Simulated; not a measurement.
The input:

```
crystal:
  lattice:
    - [4.459997721, 0.0, 0.0]
    - [0.0, 4.459997721, 0.0]
    - [0.0, 0.0, 4.459997721]
  atoms:
    - { symbol: Sc, position: [0.0, 0.0, 0.0] }
    - { symbol: In, position: [0.0, 0.5, 0.5] }
    - { symbol: In, position: [0.5, 0.5, 0.0] }
    - { symbol: In, position: [0.5, 0.0, 0.5] }
basis:
  ecutwfc: 420
  ecutrho_ratio: 4
kpoints:
  mp_grid: { grid: [6, 6, 6] }
  band_path:
    path:
      - [[0.0, 0.0, 0.0], [0.0, 0.5, 0.0], [0.5, 0.5, 0.0], [0.0, 0.0, 0.0], [0.5, 0.5, 0.5], [0.0, 0.5, 0.0]]
      - [[0.5, 0.5, 0.5], [0.5, 0.5, 0.0]]
    npoints: 10
hamiltonian:
  xc: pbe
scf:
  occupations: { method: gaussian, width: 0.05 }
output:
  forces: true
  stress: true
  eigenvalues: true
  populations: true
  eigenstates:
    nscf_kmesh: { grid: [10, 10, 10] }
    de_dk: true
    e_range: [-2.5, 2.5]
  write_density: true
  write_potential: true
  elf: true
  volumetric_format: npy
magnetization:
  noncollinear: true
  spin_orbit: true
```

Run as:
```bash
dft run input.yaml --threads 8 --pin off --max-ram 15360MiB --backend cpu --events-out ev --progress --plain --runs-dir out
```

What will the band structure look like? The path is Γ–X–M–Γ–R–X|R–M.

A metal: 4 spinor bands cross the Fermi level along this path (the two partners of a degenerate pair count as two). Bands cross the Fermi level on every line of the path. At M the nearest levels lie 0.36 eV below and 1.14 eV above the Fermi level.

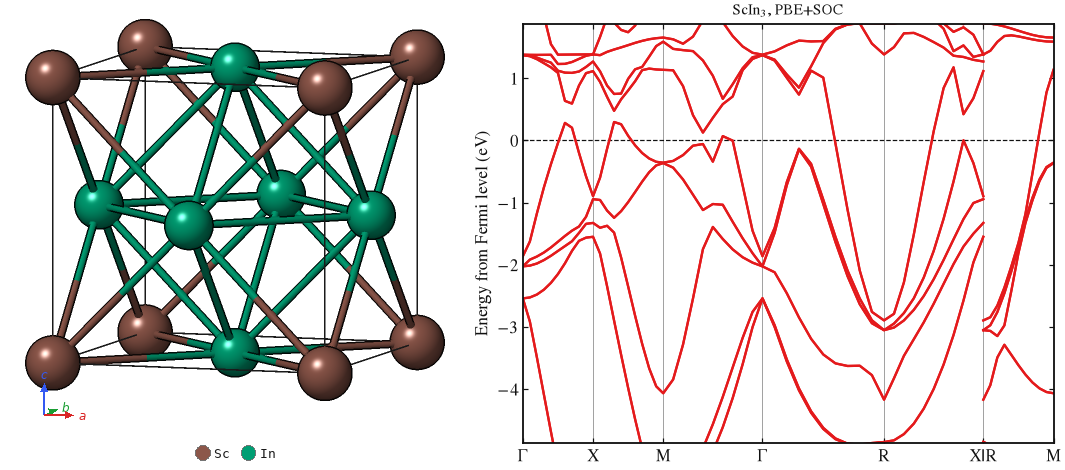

Band structure, beside the structure. Energies are counted from the Fermi level.

Run time: a run of the PBE single point with spin-orbit coupling behind this (4 atoms in its input) took 9.3 s of wall time on 8 threads of Intel Xeon 6975P-C (Granite Rapids), with a peak memory of 1.2 GiB. The host was shared, and the program was a development build.
